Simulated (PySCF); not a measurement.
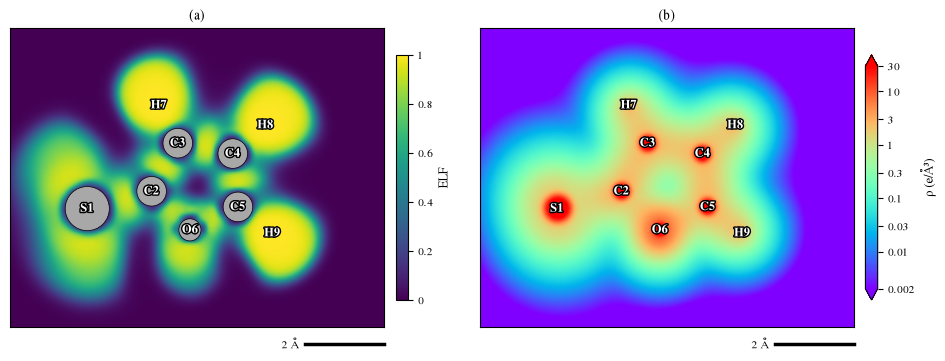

C4H3OS (SMILES [S-]c1ccco1) (charge −1). (a) ELF; (b) total electron density on the molecular plane. Grey discs cover the atomic cores in the ELF map.

Geometry: PBE0-D3(BJ)/def2-SVP.

Theory: PBE0/def2-SVPD, SCF density, gas phase (PySCF 2.14.0).

```xyz
9

S     2.8411   -0.6851    0.0071
C     1.1851   -0.3117   -0.0020
C     0.4681    0.8851    0.0001
C    -0.9208    0.5635   -0.0118
C    -0.9964   -0.7995   -0.0210
O     0.2497   -1.3337   -0.0145
H     0.9258    1.8719    0.0086
H    -1.7654    1.2546   -0.0143
H    -1.8275   -1.5026   -0.0280
```

Q: Describe what can be read from this map.

A:
- The section cuts through S, C, O and H sites.
- C–O (1.36 Å): the density is about 2.4 e/Å³ at the midpoint; the ELF peaks at about 0.90 between the atoms, as expected for a polar covalent bond.
- C–C (1.37 Å): ρ is about 2.2 e/Å³ halfway; the ELF peaks at about 0.95 between the atoms; localised, covalent bonding.
- C–S (1.70 Å): ρ is about 1.5 e/Å³ halfway; the ELF peaks at about 0.95 between the atoms: a covalent bond.
- C–H (1.09 Å): ρ is about 1.9 e/Å³ halfway; the ELF climbs to about 1 towards the hydrogen, as it does in any bond to H (a covalent bond by its length).
- C–C (1.43 Å): the density is about 1.9 e/Å³ at the midpoint; the ELF peaks at about 0.95 between the atoms (localised, covalent bonding).
- The ELF also peaks beside O6 and S1, away from the bonds: lone-pair regions.

Time and hardware: the TDDFT PBE0/def2-SVPD run behind this (9 atoms in its input) needed 31 s (wall time) on one thread of Arm Neoverse V2, with a peak memory of 0.65 GiB. The host was shared with other jobs, which can slow a run.
